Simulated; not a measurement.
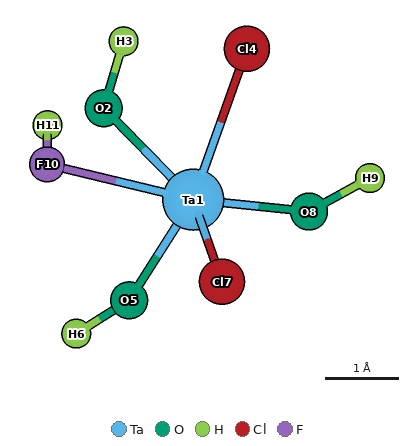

*The starting structure (ball-and-stick view, seen on its broad side; atoms are numbered from 1 in the order of the input). Sticks mark near contacts.*

Bond lengths as drawn: Cl–Ta 2.33 to 2.41 Å, F–H 1.07 Å, F–Ta 2.27 Å, H–O 0.96 to 0.97 Å and O–Ta 1.87 to 2.08 Å.

## TaH$_{4}$Cl$_{2}$O$_{3}$F: molecular dynamics (part 1 of 5)

- system: TaH$_{4}$Cl$_{2}$O$_{3}$F
- method: RKS B3LYP-D4/def2-SVP

It belongs to a series of runs on one base structure; here: dynamics from the highest image of the converged band. Figures and captions count atoms from 1; the log counts them from 0 in places.

## Input
```yaml
crystal:
  periodic: [false, false, false]
  atoms:
    - { symbol: Ta, position_ang: [-0.186065, 0.062155, 0.161036] }
    - { symbol: O, position_ang: [1.858619, -0.334408, 0.226192] }
    - { symbol: H, position_ang: [2.17927, -0.755481, 1.037748] }
    - { symbol: Cl, position_ang: [0.037433, -0.192321, 2.542334] }
    - { symbol: O, position_ang: [0.055075, 0.271824, -1.683309] }
    - { symbol: H, position_ang: [0.510065, 0.506972, -2.49791] }
    - { symbol: Cl, position_ang: [-1.904762, 1.616706, 0.386801] }
    - { symbol: O, position_ang: [-1.065178, -1.595344, 0.049265] }
    - { symbol: H, position_ang: [-1.458831, -2.16378, 0.723896] }
    - { symbol: F, position_ang: [1.207716, 1.838606, 0.360918] }
    - { symbol: H, position_ang: [1.870859, 1.00387, 0.332427] }
basis:
  gaussian: { orbitals: def2-SVP }
hamiltonian:
  xc: b3lyp
  dispersion: d4
md:
  timestep: 0.5
  n_steps: 200
  ensemble: nve
  temperature: 300.0
  initial_velocities: maxwell_boltzmann
  seed: 4862
```

Hardware: 4 threads of Arm Neoverse V2, 24 GiB of memory available, shared host.

Launch command:
```bash
dft run input.yaml --threads 4 --pin off --max-ram 5120MiB --backend cpu --events-out ev --progress --plain --runs-dir out
```

## Output
```
Engine: dft, aarch64-unknown-linux-gnu
Functional definition: B3LYP
  parameter a0 = 0.2
  parameter ax = 0.72
  parameter ac = 0.81
  exchange = (1 - a0 - ax)*slater_x + ax*b88_x + a0*exact_x
  correlation = (1 - ac)*vwn_rpa_c + ac*lyp_c
1474 factors; integrals over basis functions are off by at most 3.2e-4 eV
mean field evaluation 1: about -35498.9974 eV, gradient 9.4e1 eV
mean field evaluation 2: about -35344.0284 eV, gradient 2.9e2 eV
mean field evaluation 4: about -35513.8237 eV, gradient 2.1e1 eV
mean field evaluation 8: about -35514.6449 eV, gradient 7.4e-1 eV
mean field evaluation 16: about -35514.7038 eV, gradient 6.8e-4 eV
mean field -35514.70383214 eV, -1305.1412931005 hartree, gradient 4.6e-5 eV, S^2 0.000000; 0 other end points of the search recorded, 0 dependent functions left out
the calculation of the forces begins
reference -35514.70416094 eV, -1305.1413051833 hartree; 42, 42 occupied and 102, 102 virtual orbitals, 1474 factors
md step     0: t =     0.00 fs  T =   300.0 K  F+E_penalty+E_count = -35515.18122938 eV  E_kin = 0.349002 eV  conserved = -35514.83222738 eV  (32 SCF iters)
these checks for a lower state are left out or cut short: starts, cluster_reference, orbital_swaps, neighbouring_geometries, increment
1474 factors; integrals over basis functions are off by at most 3.2e-4 eV
mean field -35514.69788086 eV, -1305.1410743948 hartree, gradient 2.1e-5 eV, S^2 0.000000; 0 other end points of the search recorded, 0 dependent functions left out
the calculation of the forces begins
reference -35514.69820987 eV, -1305.1410864858 hartree; 42, 42 occupied and 102, 102 virtual orbitals, 1474 factors
md step     1: t =     0.50 fs  T =   294.5 K  F+E_penalty+E_count = -35515.17457554 eV  E_kin = 0.342583 eV  conserved = -35514.83199213 eV  (34 SCF iters, 3 dispersion substeps)
[... from here on the SCF iterations and repeated set-up lines of each step are left out, up to the last step ...]
md step     2: t =     1.00 fs  T =   279.9 K  F+E_penalty+E_count = -35515.15710455 eV  E_kin = 0.325571 eV  conserved = -35514.83153319 eV  (35 SCF iters, 3 dispersion substeps)
md step     3: t =     1.50 fs  T =   262.0 K  F+E_penalty+E_count = -35515.13581336 eV  E_kin = 0.304742 eV  conserved = -35514.83107100 eV  (35 SCF iters, 3 dispersion substeps)
md step     4: t =     2.00 fs  T =   246.8 K  F+E_penalty+E_count = -35515.11789224 eV  E_kin = 0.287114 eV  conserved = -35514.83077814 eV  (35 SCF iters, 3 dispersion substeps)
md step     5: t =     2.50 fs  T =   238.3 K  F+E_penalty+E_count = -35515.10793753 eV  E_kin = 0.277192 eV  conserved = -35514.83074545 eV  (35 SCF iters, 3 dispersion substeps)
md step     6: t =     3.00 fs  T =   236.8 K  F+E_penalty+E_count = -35515.10645756 eV  E_kin = 0.275482 eV  conserved = -35514.83097547 eV  (34 SCF iters, 3 dispersion substeps)
md step     7: t =     3.50 fs  T =   239.3 K  F+E_penalty+E_count = -35515.10982066 eV  E_kin = 0.278434 eV  conserved = -35514.83138658 eV  (35 SCF iters, 3 dispersion substeps)
md step     8: t =     4.00 fs  T =   240.5 K  F+E_penalty+E_count = -35515.11161524 eV  E_kin = 0.279801 eV  conserved = -35514.83181470 eV  (35 SCF iters, 3 dispersion substeps)
md step     9: t =     4.50 fs  T =   234.9 K  F+E_penalty+E_count = -35515.10529424 eV  E_kin = 0.273247 eV  conserved = -35514.83204728 eV  (35 SCF iters, 3 dispersion substeps)
md step    10: t =     5.00 fs  T =   219.7 K  F+E_penalty+E_count = -35515.08750571 eV  E_kin = 0.255599 eV  conserved = -35514.83190707 eV  (35 SCF iters, 3 dispersion substeps)
md step    11: t =     5.50 fs  T =   197.1 K  F+E_penalty+E_count = -35515.06069323 eV  E_kin = 0.229300 eV  conserved = -35514.83139330 eV  (35 SCF iters, 3 dispersion substeps)
md step    12: t =     6.00 fs  T =   173.8 K  F+E_penalty+E_count = -35515.03292055 eV  E_kin = 0.202158 eV  conserved = -35514.83076206 eV  (35 SCF iters, 3 dispersion substeps)
md step    13: t =     6.50 fs  T =   157.7 K  F+E_penalty+E_count = -35515.01386700 eV  E_kin = 0.183456 eV  conserved = -35514.83041079 eV  (35 SCF iters, 3 dispersion substeps)
md step    14: t =     7.00 fs  T =   153.3 K  F+E_penalty+E_count = -35515.00887264 eV  E_kin = 0.178295 eV  conserved = -35514.83057786 eV  (35 SCF iters, 3 dispersion substeps)
md step    15: t =     7.50 fs  T =   158.4 K  F+E_penalty+E_count = -35515.01541950 eV  E_kin = 0.184284 eV  conserved = -35514.83113520 eV  (35 SCF iters, 3 dispersion substeps)
md step    16: t =     8.00 fs  T =   166.2 K  F+E_penalty+E_count = -35515.02501116 eV  E_kin = 0.193308 eV  conserved = -35514.83170279 eV  (35 SCF iters, 3 dispersion substeps)
md step    17: t =     8.50 fs  T =   169.2 K  F+E_penalty+E_count = -35515.02882062 eV  E_kin = 0.196864 eV  conserved = -35514.83195623 eV  (35 SCF iters, 3 dispersion substeps)
md step    18: t =     9.00 fs  T =   164.1 K  F+E_penalty+E_count = -35515.02267268 eV  E_kin = 0.190857 eV  conserved = -35514.83181604 eV  (33 SCF iters, 3 dispersion substeps)
md step    19: t =     9.50 fs  T =   152.2 K  F+E_penalty+E_count = -35515.00844327 eV  E_kin = 0.177026 eV  conserved = -35514.83141730 eV  (35 SCF iters, 3 dispersion substeps)
md step    20: t =    10.00 fs  T =   138.5 K  F+E_penalty+E_count = -35514.99213886 eV  E_kin = 0.161164 eV  conserved = -35514.83097454 eV  (35 SCF iters, 3 dispersion substeps)
md step    21: t =    10.50 fs  T =   128.9 K  F+E_penalty+E_count = -35514.98059910 eV  E_kin = 0.149926 eV  conserved = -35514.83067267 eV  (35 SCF iters, 3 dispersion substeps)
md step    22: t =    11.00 fs  T =   127.2 K  F+E_penalty+E_count = -35514.97854253 eV  E_kin = 0.147924 eV  conserved = -35514.83061902 eV  (35 SCF iters, 3 dispersion substeps)
md step    23: t =    11.50 fs  T =   134.1 K  F+E_penalty+E_count = -35514.98680335 eV  E_kin = 0.155969 eV  conserved = -35514.83083461 eV  (35 SCF iters, 3 dispersion substeps)
md step    24: t =    12.00 fs  T =   146.8 K  F+E_penalty+E_count = -35515.00199060 eV  E_kin = 0.170738 eV  conserved = -35514.83125229 eV  (36 SCF iters, 3 dispersion substeps)
md step    25: t =    12.50 fs  T =   159.8 K  F+E_penalty+E_count = -35515.01759481 eV  E_kin = 0.185873 eV  conserved = -35514.83172134 eV  (36 SCF iters, 3 dispersion substeps)
md step    26: t =    13.00 fs  T =   167.1 K  F+E_penalty+E_count = -35515.02643737 eV  E_kin = 0.194406 eV  conserved = -35514.83203139 eV  (36 SCF iters, 3 dispersion substeps)
md step    27: t =    13.50 fs  T =   165.0 K  F+E_penalty+E_count = -35515.02397668 eV  E_kin = 0.191986 eV  conserved = -35514.83199054 eV  (36 SCF iters, 3 dispersion substeps)
md step    28: t =    14.00 fs  T =   154.4 K  F+E_penalty+E_count = -35515.01117655 eV  E_kin = 0.179619 eV  conserved = -35514.83155751 eV  (36 SCF iters, 3 dispersion substeps)
md step    29: t =    14.50 fs  T =   141.0 K  F+E_penalty+E_count = -35514.99494691 eV  E_kin = 0.164006 eV  conserved = -35514.83094087 eV  (36 SCF iters, 3 dispersion substeps)
md step    30: t =    15.00 fs  T =   132.6 K  F+E_penalty+E_count = -35514.98482677 eV  E_kin = 0.154306 eV  conserved = -35514.83052093 eV  (35 SCF iters, 3 dispersion substeps)
md step    31: t =    15.50 fs  T =   134.7 K  F+E_penalty+E_count = -35514.98723928 eV  E_kin = 0.156662 eV  conserved = -35514.83057686 eV  (35 SCF iters, 3 dispersion substeps)
md step    32: t =    16.00 fs  T =   146.4 K  F+E_penalty+E_count = -35515.00135127 eV  E_kin = 0.170299 eV  conserved = -35514.83105237 eV  (36 SCF iters, 3 dispersion substeps)
md step    33: t =    16.50 fs  T =   161.8 K  F+E_penalty+E_count = -35515.01989440 eV  E_kin = 0.188284 eV  conserved = -35514.83161079 eV  (36 SCF iters, 3 dispersion substeps)
md step    34: t =    17.00 fs  T =   173.9 K  F+E_penalty+E_count = -35515.03417229 eV  E_kin = 0.202259 eV  conserved = -35514.83191289 eV  (35 SCF iters, 3 dispersion substeps)
md step    35: t =    17.50 fs  T =   178.3 K  F+E_penalty+E_count = -35515.03924561 eV  E_kin = 0.207412 eV  conserved = -35514.83183349 eV  (35 SCF iters, 3 dispersion substeps)
md step    36: t =    18.00 fs  T =   175.8 K  F+E_penalty+E_count = -35515.03601669 eV  E_kin = 0.204545 eV  conserved = -35514.83147125 eV  (35 SCF iters, 3 dispersion substeps)
md step    37: t =    18.50 fs  T =   170.9 K  F+E_penalty+E_count = -35515.02988488 eV  E_kin = 0.198855 eV  conserved = -35514.83102999 eV  (33 SCF iters, 3 dispersion substeps)
md step    38: t =    19.00 fs  T =   169.3 K  F+E_penalty+E_count = -35515.02764243 eV  E_kin = 0.196939 eV  conserved = -35514.83070383 eV  (35 SCF iters, 3 dispersion substeps)
md step    39: t =    19.50 fs  T =   175.2 K  F+E_penalty+E_count = -35515.03440345 eV  E_kin = 0.203788 eV  conserved = -35514.83061541 eV  (35 SCF iters, 3 dispersion substeps)
md step    40: t =    20.00 fs  T =   189.8 K  F+E_penalty+E_count = -35515.05160418 eV  E_kin = 0.220805 eV  conserved = -35514.83079945 eV  (35 SCF iters, 3 dispersion substeps)
md step    41: t =    20.50 fs  T =   210.8 K  F+E_penalty+E_count = -35515.07643654 eV  E_kin = 0.245238 eV  conserved = -35514.83119883 eV  (35 SCF iters, 3 dispersion substeps)
md step    42: t =    21.00 fs  T =   233.1 K  F+E_penalty+E_count = -35515.10278583 eV  E_kin = 0.271118 eV  conserved = -35514.83166828 eV  (35 SCF iters, 3 dispersion substeps)
md step    43: t =    21.50 fs  T =   250.6 K  F+E_penalty+E_count = -35515.12357239 eV  E_kin = 0.291572 eV  conserved = -35514.83200040 eV  (35 SCF iters, 3 dispersion substeps)
md step    44: t =    22.00 fs  T =   259.6 K  F+E_penalty+E_count = -35515.13400471 eV  E_kin = 0.302004 eV  conserved = -35514.83200119 eV  (35 SCF iters, 3 dispersion substeps)
md step    45: t =    22.50 fs  T =   260.3 K  F+E_penalty+E_count = -35515.13448869 eV  E_kin = 0.302873 eV  conserved = -35514.83161544 eV  (35 SCF iters, 3 dispersion substeps)
md step    46: t =    23.00 fs  T =   258.1 K  F+E_penalty+E_count = -35515.13128498 eV  E_kin = 0.300259 eV  conserved = -35514.83102607 eV  (35 SCF iters, 3 dispersion substeps)
md step    47: t =    23.50 fs  T =   260.5 K  F+E_penalty+E_count = -35515.13358286 eV  E_kin = 0.302992 eV  conserved = -35514.83059037 eV  (35 SCF iters, 3 dispersion substeps)
md step    48: t =    24.00 fs  T =   272.9 K  F+E_penalty+E_count = -35515.14807892 eV  E_kin = 0.317481 eV  conserved = -35514.83059774 eV  (35 SCF iters, 3 dispersion substeps)
md step    49: t =    24.50 fs  T =   295.4 K  F+E_penalty+E_count = -35515.17466467 eV  E_kin = 0.343621 eV  conserved = -35514.83104375 eV  (35 SCF iters, 3 dispersion substeps)
md step    50: t =    25.00 fs  T =   322.2 K  F+E_penalty+E_count = -35515.20649507 eV  E_kin = 0.374853 eV  conserved = -35514.83164201 eV  (36 SCF iters, 3 dispersion substeps)
md step    51: t =    25.50 fs  T =   345.7 K  F+E_penalty+E_count = -35515.23426923 eV  E_kin = 0.402217 eV  conserved = -35514.83205189 eV  (36 SCF iters, 3 dispersion substeps)
md step    52: t =    26.00 fs  T =   360.5 K  F+E_penalty+E_count = -35515.25142465 eV  E_kin = 0.419329 eV  conserved = -35514.83209584 eV  (35 SCF iters, 3 dispersion substeps)
md step    53: t =    26.50 fs  T =   365.5 K  F+E_penalty+E_count = -35515.25697895 eV  E_kin = 0.425167 eV  conserved = -35514.83181230 eV  (35 SCF iters, 3 dispersion substeps)
md step    54: t =    27.00 fs  T =   364.2 K  F+E_penalty+E_count = -35515.25508959 eV  E_kin = 0.423716 eV  conserved = -35514.83137324 eV  (35 SCF iters, 3 dispersion substeps)
md step    55: t =    27.50 fs  T =   362.3 K  F+E_penalty+E_count = -35515.25246519 eV  E_kin = 0.421492 eV  conserved = -35514.83097357 eV  (35 SCF iters, 3 dispersion substeps)
md step    56: t =    28.00 fs  T =   364.9 K  F+E_penalty+E_count = -35515.25530899 eV  E_kin = 0.424551 eV  conserved = -35514.83075830 eV  (33 SCF iters, 3 dispersion substeps)
md step    57: t =    28.50 fs  T =   375.0 K  F+E_penalty+E_count = -35515.26698949 eV  E_kin = 0.436197 eV  conserved = -35514.83079215 eV  (35 SCF iters, 3 dispersion substeps)
md step    58: t =    29.00 fs  T =   391.9 K  F+E_penalty+E_count = -35515.28699799 eV  E_kin = 0.455949 eV  conserved = -35514.83104928 eV  (35 SCF iters, 3 dispersion substeps)
md step    59: t =    29.50 fs  T =   412.6 K  F+E_penalty+E_count = -35515.31137302 eV  E_kin = 0.479956 eV  conserved = -35514.83141722 eV  (35 SCF iters, 3 dispersion substeps)
md step    60: t =    30.00 fs  T =   432.2 K  F+E_penalty+E_count = -35515.33451167 eV  E_kin = 0.502789 eV  conserved = -35514.83172267 eV  (35 SCF iters, 3 dispersion substeps)
md step    61: t =    30.50 fs  T =   447.1 K  F+E_penalty+E_count = -35515.35188520 eV  E_kin = 0.520084 eV  conserved = -35514.83180168 eV  (34 SCF iters, 3 dispersion substeps)
md step    62: t =    31.00 fs  T =   456.4 K  F+E_penalty+E_count = -35515.36251797 eV  E_kin = 0.530914 eV  conserved = -35514.83160384 eV  (35 SCF iters, 3 dispersion substeps)
md step    63: t =    31.50 fs  T =   462.8 K  F+E_penalty+E_count = -35515.36966032 eV  E_kin = 0.538403 eV  conserved = -35514.83125741 eV  (35 SCF iters, 3 dispersion substeps)
md step    64: t =    32.00 fs  T =   470.9 K  F+E_penalty+E_count = -35515.37877274 eV  E_kin = 0.547770 eV  conserved = -35514.83100312 eV  (35 SCF iters, 3 dispersion substeps)
md step    65: t =    32.50 fs  T =   483.8 K  F+E_penalty+E_count = -35515.39387449 eV  E_kin = 0.562855 eV  conserved = -35514.83101972 eV  (35 SCF iters, 3 dispersion substeps)
md step    66: t =    33.00 fs  T =   501.6 K  F+E_penalty+E_count = -35515.41484209 eV  E_kin = 0.583549 eV  conserved = -35514.83129324 eV  (35 SCF iters, 3 dispersion substeps)
md step    67: t =    33.50 fs  T =   520.9 K  F+E_penalty+E_count = -35515.43758472 eV  E_kin = 0.605943 eV  conserved = -35514.83164137 eV  (35 SCF iters, 3 dispersion substeps)
md step    68: t =    34.00 fs  T =   537.2 K  F+E_penalty+E_count = -35515.45676549 eV  E_kin = 0.624912 eV  conserved = -35514.83185354 eV  (35 SCF iters, 3 dispersion substeps)
md step    69: t =    34.50 fs  T =   547.7 K  F+E_penalty+E_count = -35515.46902290 eV  E_kin = 0.637199 eV  conserved = -35514.83182356 eV  (35 SCF iters, 3 dispersion substeps)
md step    70: t =    35.00 fs  T =   552.8 K  F+E_penalty+E_count = -35515.47464627 eV  E_kin = 0.643048 eV  conserved = -35514.83159818 eV  (35 SCF iters, 3 dispersion substeps)
md step    71: t =    35.50 fs  T =   555.0 K  F+E_penalty+E_count = -35515.47695502 eV  E_kin = 0.645637 eV  conserved = -35514.83131826 eV  (35 SCF iters, 3 dispersion substeps)
md step    72: t =    36.00 fs  T =   557.9 K  F+E_penalty+E_count = -35515.48018959 eV  E_kin = 0.649066 eV  conserved = -35514.83112310 eV  (35 SCF iters, 3 dispersion substeps)
md step    73: t =    36.50 fs  T =   564.1 K  F+E_penalty+E_count = -35515.48734826 eV  E_kin = 0.656260 eV  conserved = -35514.83108844 eV  (35 SCF iters, 3 dispersion substeps)
md step    74: t =    37.00 fs  T =   574.0 K  F+E_penalty+E_count = -35515.49895282 eV  E_kin = 0.667735 eV  conserved = -35514.83121817 eV  (35 SCF iters, 3 dispersion substeps)
md step    75: t =    37.50 fs  T =   585.8 K  F+E_penalty+E_count = -35515.51295436 eV  E_kin = 0.681497 eV  conserved = -35514.83145778 eV  (33 SCF iters, 3 dispersion substeps)
md step    76: t =    38.00 fs  T =   596.5 K  F+E_penalty+E_count = -35515.52561636 eV  E_kin = 0.693911 eV  conserved = -35514.83170527 eV  (35 SCF iters, 3 dispersion substeps)
md step    77: t =    38.50 fs  T =   602.9 K  F+E_penalty+E_count = -35515.53316435 eV  E_kin = 0.701332 eV  conserved = -35514.83183227 eV  (34 SCF iters, 3 dispersion substeps)
md step    78: t =    39.00 fs  T =   603.5 K  F+E_penalty+E_count = -35515.53378832 eV  E_kin = 0.702046 eV  conserved = -35514.83174193 eV  (35 SCF iters, 3 dispersion substeps)
md step    79: t =    39.50 fs  T =   599.7 K  F+E_penalty+E_count = -35515.52906833 eV  E_kin = 0.697618 eV  conserved = -35514.83145013 eV  (35 SCF iters, 3 dispersion substeps)
md step    80: t =    40.00 fs  T =   595.3 K  F+E_penalty+E_count = -35515.52363947 eV  E_kin = 0.692525 eV  conserved = -35514.83111458 eV  (35 SCF iters, 3 dispersion substeps)
md step    81: t =    40.50 fs  T =   594.7 K  F+E_penalty+E_count = -35515.52275733 eV  E_kin = 0.691813 eV  conserved = -35514.83094435 eV  (35 SCF iters, 3 dispersion substeps)
md step    82: t =    41.00 fs  T =   600.1 K  F+E_penalty+E_count = -35515.52913349 eV  E_kin = 0.698082 eV  conserved = -35514.83105181 eV  (34 SCF iters, 3 dispersion substeps)
md step    83: t =    41.50 fs  T =   610.2 K  F+E_penalty+E_count = -35515.54120978 eV  E_kin = 0.709824 eV  conserved = -35514.83138577 eV  (35 SCF iters, 3 dispersion substeps)
md step    84: t =    42.00 fs  T =   620.7 K  F+E_penalty+E_count = -35515.55391141 eV  E_kin = 0.722137 eV  conserved = -35514.83177460 eV  (35 SCF iters, 3 dispersion substeps)
md step    85: t =    42.50 fs  T =   626.9 K  F+E_penalty+E_count = -35515.56129024 eV  E_kin = 0.729279 eV  conserved = -35514.83201158 eV  (35 SCF iters, 3 dispersion substeps)
md step    86: t =    43.00 fs  T =   625.6 K  F+E_penalty+E_count = -35515.55972342 eV  E_kin = 0.727772 eV  conserved = -35514.83195170 eV  (35 SCF iters, 3 dispersion substeps)
md step    87: t =    43.50 fs  T =   617.6 K  F+E_penalty+E_count = -35515.55009456 eV  E_kin = 0.718481 eV  conserved = -35514.83161368 eV  (35 SCF iters, 3 dispersion substeps)
md step    88: t =    44.00 fs  T =   607.1 K  F+E_penalty+E_count = -35515.53748500 eV  E_kin = 0.706293 eV  conserved = -35514.83119198 eV  (35 SCF iters, 3 dispersion substeps)
md step    89: t =    44.50 fs  T =   599.4 K  F+E_penalty+E_count = -35515.52822709 eV  E_kin = 0.697288 eV  conserved = -35514.83093957 eV  (35 SCF iters, 3 dispersion substeps)
md step    90: t =    45.00 fs  T =   597.5 K  F+E_penalty+E_count = -35515.52612556 eV  E_kin = 0.695134 eV  conserved = -35514.83099170 eV  (35 SCF iters, 3 dispersion substeps)
md step    91: t =    45.50 fs  T =   600.9 K  F+E_penalty+E_count = -35515.53039267 eV  E_kin = 0.699098 eV  conserved = -35514.83129452 eV  (35 SCF iters, 3 dispersion substeps)
md step    92: t =    46.00 fs  T =   605.8 K  F+E_penalty+E_count = -35515.53639997 eV  E_kin = 0.704728 eV  conserved = -35514.83167200 eV  (35 SCF iters, 3 dispersion substeps)
md step    93: t =    46.50 fs  T =   607.2 K  F+E_penalty+E_count = -35515.53834064 eV  E_kin = 0.706403 eV  conserved = -35514.83193731 eV  (35 SCF iters, 3 dispersion substeps)
md step    94: t =    47.00 fs  T =   601.9 K  F+E_penalty+E_count = -35515.53215309 eV  E_kin = 0.700189 eV  conserved = -35514.83196386 eV  (32 SCF iters, 3 dispersion substeps)
md step    95: t =    47.50 fs  T =   589.5 K  F+E_penalty+E_count = -35515.51752350 eV  E_kin = 0.685798 eV  conserved = -35514.83172506 eV  (35 SCF iters, 3 dispersion substeps)
md step    96: t =    48.00 fs  T =   573.3 K  F+E_penalty+E_count = -35515.49826410 eV  E_kin = 0.666940 eV  conserved = -35514.83132365 eV  (34 SCF iters, 3 dispersion substeps)
md step    97: t =    48.50 fs  T =   558.5 K  F+E_penalty+E_count = -35515.48066407 eV  E_kin = 0.649697 eV  conserved = -35514.83096681 eV  (35 SCF iters, 3 dispersion substeps)
md step    98: t =    49.00 fs  T =   549.7 K  F+E_penalty+E_count = -35515.47031149 eV  E_kin = 0.639469 eV  conserved = -35514.83084286 eV  (35 SCF iters, 3 dispersion substeps)
md step    99: t =    49.50 fs  T =   548.6 K  F+E_penalty+E_count = -35515.46922735 eV  E_kin = 0.638235 eV  conserved = -35514.83099269 eV  (35 SCF iters, 3 dispersion substeps)
md step   100: t =    50.00 fs  T =   553.5 K  F+E_penalty+E_count = -35515.47518201 eV  E_kin = 0.643873 eV  conserved = -35514.83130876 eV  (34 SCF iters, 3 dispersion substeps)
md step   101: t =    50.50 fs  T =   560.1 K  F+E_penalty+E_count = -35515.48325477 eV  E_kin = 0.651615 eV  conserved = -35514.83163992 eV  (35 SCF iters, 3 dispersion substeps)
md step   102: t =    51.00 fs  T =   564.2 K  F+E_penalty+E_count = -35515.48819902 eV  E_kin = 0.656342 eV  conserved = -35514.83185699 eV  (35 SCF iters, 3 dispersion substeps)
```

Timing: the B3LYP-D4/def2-SVP dynamics run behind this (11 atoms in its input) took 10 min (wall time) on 4 threads of Arm Neoverse V2. The machine was shared, and the program was a development build.
